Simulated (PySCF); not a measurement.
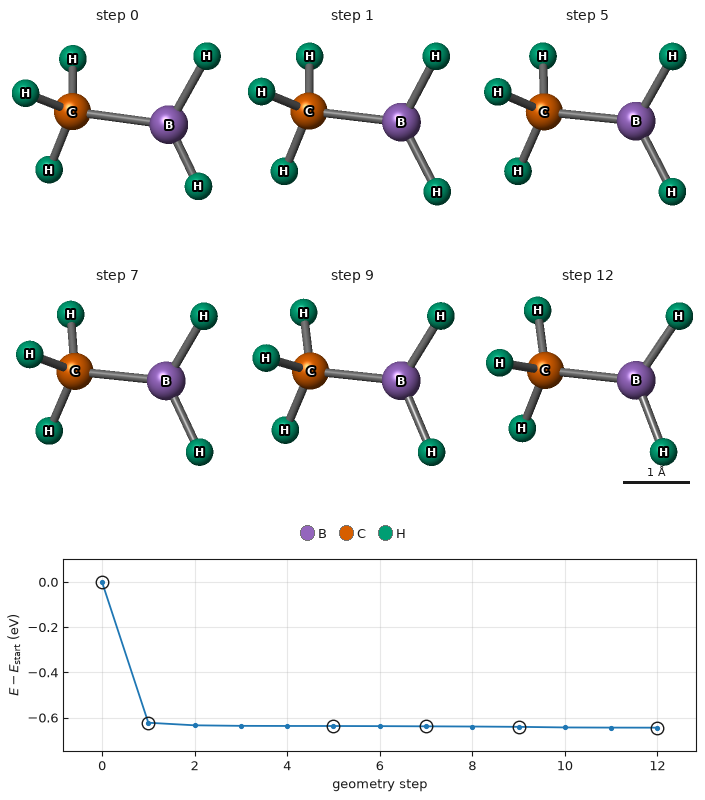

Frames of a relaxation of CH3BH2, marked on the history of the run. Style: ball-and-stick. Shown at a tilt.

The start comes from GFN2-xTB. Its atoms were then displaced at random by about 0.03 Å.

Method: PBE0-D3(BJ)/def2-SVP geometry optimisation, gas phase in PySCF 2.14.0, density-fitted response routines. 

Question: Describe the path.

Answer: The largest move after the best rigid fit is that of an H atom, 0.27 Å. Largest moves by element: H 0.27 Å, B 0.09 Å, C 0.06 Å. Among the contacts that change: B–H 1.042 → 1.212 Å, B–C 1.638 → 1.553 Å, B–H 1.262 → 1.212 Å, C–H 1.064 → 1.113 Å. Among the angles between lasting bonds that change: B–C–H 109.3° → 102.4°, H–B–H 121.9° → 118.0°, C–B–H 116.9° → 120.7°. Among other motions, groups turn about B–C by about 20°. After 12 geometry steps the energy has fallen by 0.644 eV. Cost: 7.2 s on 1 thread of Arm Neoverse V1, on a shared host. From step 0 to 1: an H atom moves most (0.10 Å), energy −0.622 eV. From step 1 to 5: H atoms move most (0.02 Å), energy −0.014 eV. From step 5 to 7: an H atom moves most (0.07 Å), energy −0.001 eV. From step 7 to 9: an H atom moves most (0.08 Å), energy −0.002 eV. From step 9 to 12: an H atom moves most (0.10 Å), energy −0.004 eV.

| step | E − E(0), eV |
| --- | --- |
| 0 | 0.0000 |
| 1 | -0.6222 |
| 2 | -0.6336 |
| 3 | -0.6360 |
| 4 | -0.6365 |
| 5 | -0.6367 |
| 6 | -0.6372 |
| 7 | -0.6381 |
| 8 | -0.6390 |
| 9 | -0.6404 |
| 10 | -0.6430 |
| 11 | -0.6437 |
| 12 | -0.6440 |
